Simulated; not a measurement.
## Electronic structure of CH$_{7}$SbSi (SMILES [SiH3][CH2][SbH2]) in real space

Input

```
crystal:
  periodic: [false, false, false]
  atoms:
    - {symbol: Si, position_ang: [-1.049476, 0.231422, -0.643509]}
    - {symbol: C, position_ang: [0.274159, -0.944943, -0.058808]}
    - {symbol: Sb, position_ang: [1.800848, -0.028628, 1.182122]}
    - {symbol: H, position_ang: [-2.065337, -0.460639, -1.488347]}
    - {symbol: H, position_ang: [-0.440023, 1.322135, -1.449561]}
    - {symbol: H, position_ang: [-1.747406, 0.832190, 0.523869]}
    - {symbol: H, position_ang: [0.796820, -1.400413, -0.903959]}
    - {symbol: H, position_ang: [-0.155402, -1.758119, 0.532077]}
    - {symbol: H, position_ang: [0.676670, 0.825531, 2.149857]}
    - {symbol: H, position_ang: [1.992346, 1.330365, 0.159161]}
basis:
  gaussian: {orbitals: def2-TZVPP}
hamiltonian: {xc: pbe0, dispersion: d4}
output: {orbitals: {seedname: orbitals}}
```

Launched as:

```sh
dft run in.yaml --threads 2 --pin off --events-out ev --progress --plain --max-ram 4352MiB
```

Geometry: PBE0-D4/def2-TZVP; core potentials replace the inner electrons of Sb.

The calculation used RKS PBE0-D4/def2-TZVPP.

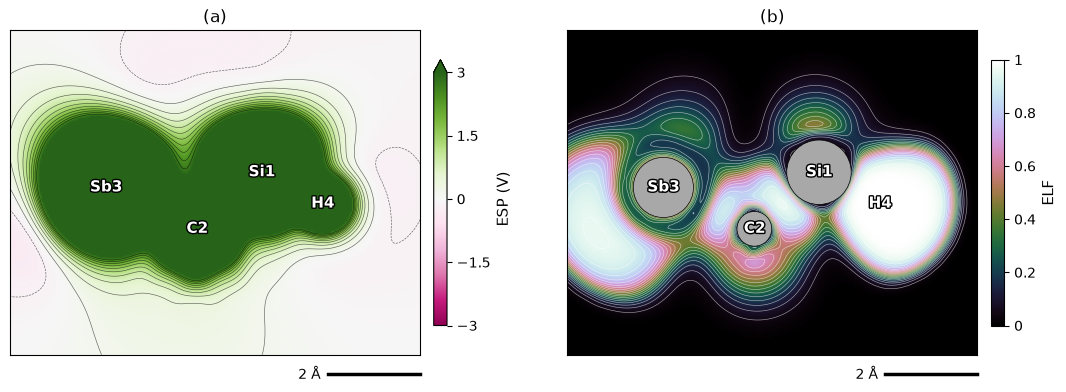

Figure 1. (a) electrostatic potential; (b) electron localisation function on the plane of atoms C2, Si1 and H4. Grey discs cover the atomic cores in the ELF map.

Question: What do the fields say about this system?

Answer: The section cuts through Si, C, Sb and H sites. C–Si (1.86 Å): the ELF peaks at about 0.95 between the atoms (a shared electron pair). C–Sb (2.17 Å): the ELF peaks at about 0.90 in the valence shell of C, 0.8 Å from its nucleus, and drops to about 0.20 between the two atoms. Si–H (1.49 Å): the ELF climbs to about 1 towards the hydrogen, as it does in any bond to H. In this plane, outside the dense part of the molecule, the potential is most negative (−0.3 V) near H9, which lies off the plane.

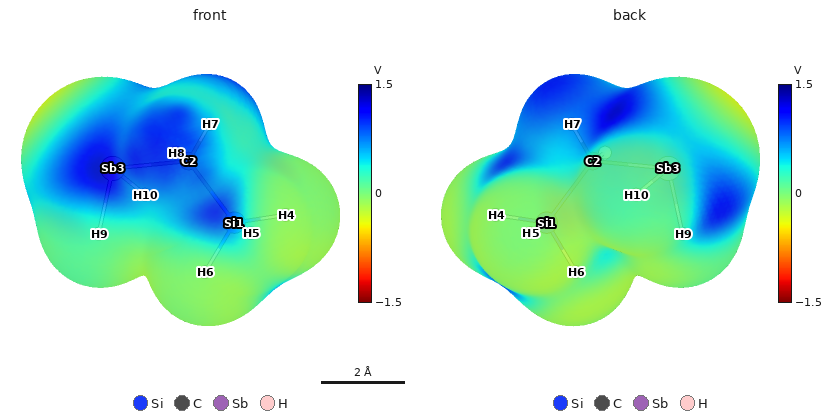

Figure 2. The molecular electrostatic potential painted on the density surface at 0.002 e/bohr³, seen from the front and from behind; the colour scale runs from red (negative) to blue (positive).

Question: Where is the surface potential most negative and most positive?

Answer: The most negative region (about −0.3 V) lies over H10, the most positive (about +1.2 V) over Sb3.

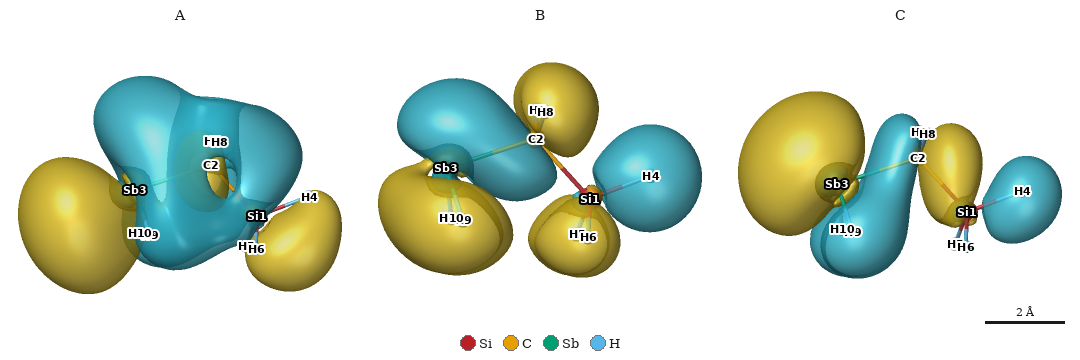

Figure 3. Three frontier orbitals at ±0.05 Å⁻³ᐟ² (yellow and cyan are the two phases), in no order.

Question: Which picture is the HOMO−1, the HOMO and the LUMO?

Answer: B is the HOMO−1 (−8.83 eV). Its weight (Hirshfeld) is mainly on Sb3 (about 30 %), C2 (about 20 %), Si1 (about 10 %), H4 (about 10 %), H10 (about 5 %) and H9 (about 5 %). C is the HOMO (−7.08 eV). Its weight (Hirshfeld) is mainly on Sb3 (about 65 %), C2 (about 10 %) and Si1 (about 5 %). A is the LUMO (−0.54 eV). Its weight (Hirshfeld) is mainly on Sb3 (about 55 %), C2 (about 15 %) and Si1 (about 10 %).

Question: What is the HOMO–LUMO gap?

Answer: 6.54 eV between the orbital energies.

The PBE0-D4/def2-TZVPP single point behind this (10 atoms in its input) took 4.5 s of wall time on 2 threads of Arm Neoverse V1. The host was shared, and the program was a development build.
